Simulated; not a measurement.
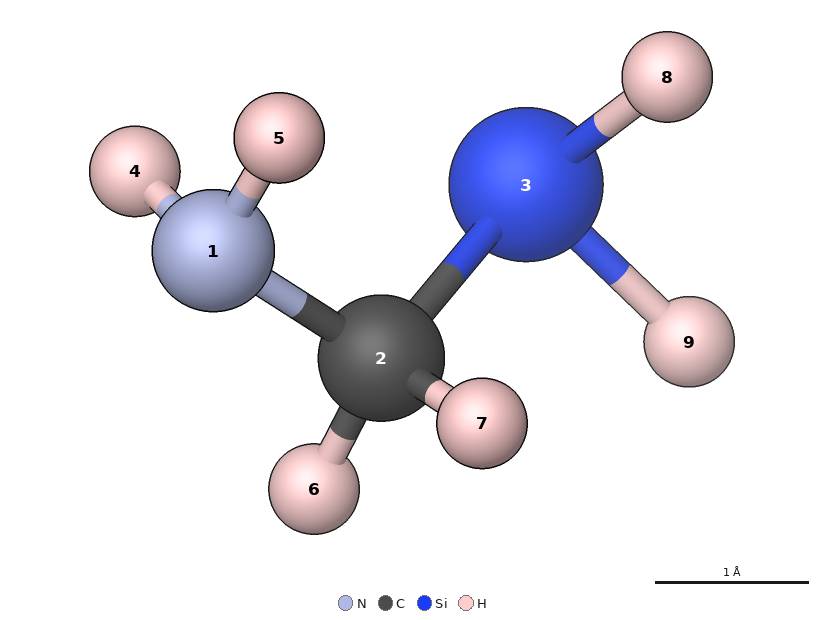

Atoms carry their numbers in the input. The species has charge −1 and is a spin singlet. Computed geometry: PBE0-D4/def2-TZVPD optimisation. No frequency run is at hand to confirm it as a minimum.

Give the bond lengths.

```csv
bond,length (Å),order
N1–C2,1.485,single
N1–H4,1.020,single
N1–H5,1.017,single
C2–Si3,1.959,single
C2–H6,1.098,single
C2–H7,1.096,single
Si3–H8,1.548,single
Si3–H9,1.546,single
```

Timing: the PBE0-D4/def2-TZVPD relaxation behind this (9 atoms in its input) took 76 s of wall time on 2 threads of Arm Neoverse V2. The host was shared, and the program was a development build.
